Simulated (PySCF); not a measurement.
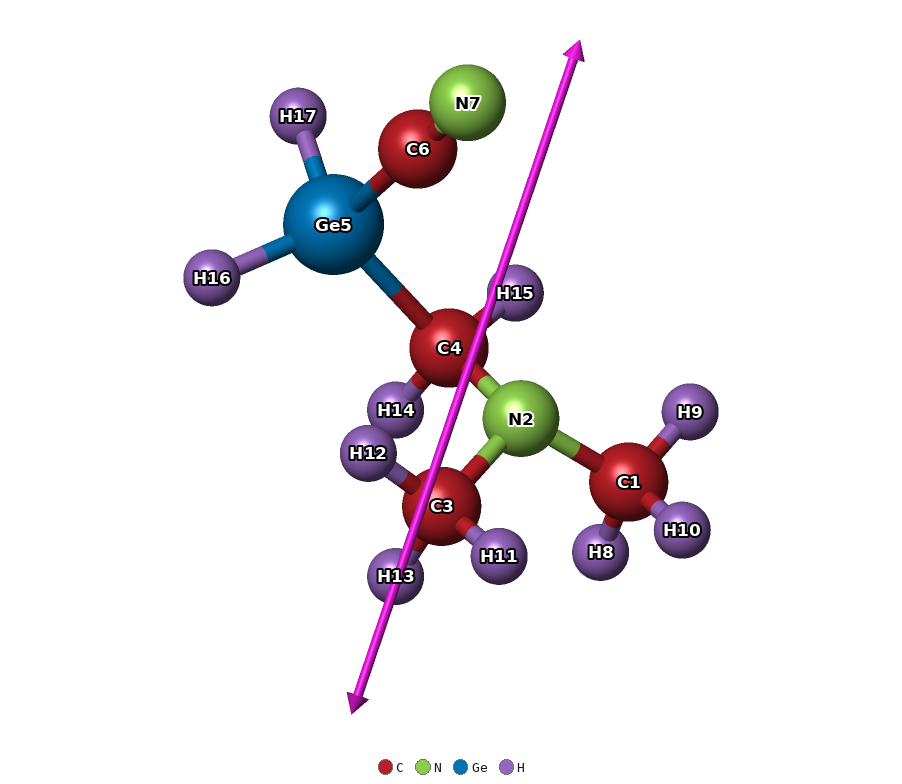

The double arrow shows the direction of the transition dipole to excited singlet state 6 (its length means nothing). The geometry was computed by an optimisation with GFN2-xTB. No frequency run is at hand to confirm it as a minimum. Method: TDDFT CAM-B3LYP/def2-SVPD, vertical, gas phase, core orbitals frozen in the response (PySCF 2.14.0).

Where does the transition lie, and how strong is it?

7.22 eV (172 nm), oscillator strength 0.017, mainly HOMO → LUMO+5 (weight 0.92); transition dipole 0.80 D.

The geometry is semi-empirical. Around Ge such bond lengths and angles can be off by a tenth of an ångström or more and by several degrees, and values that hang on the shape move with them.

Cost: the TDDFT CAM-B3LYP/def2-SVPD run behind this (17 atoms in its input) needed 2.1 min on one thread of Arm Neoverse N1, with a peak memory of 1.1 GiB. The host was shared with other jobs, which can slow a run.
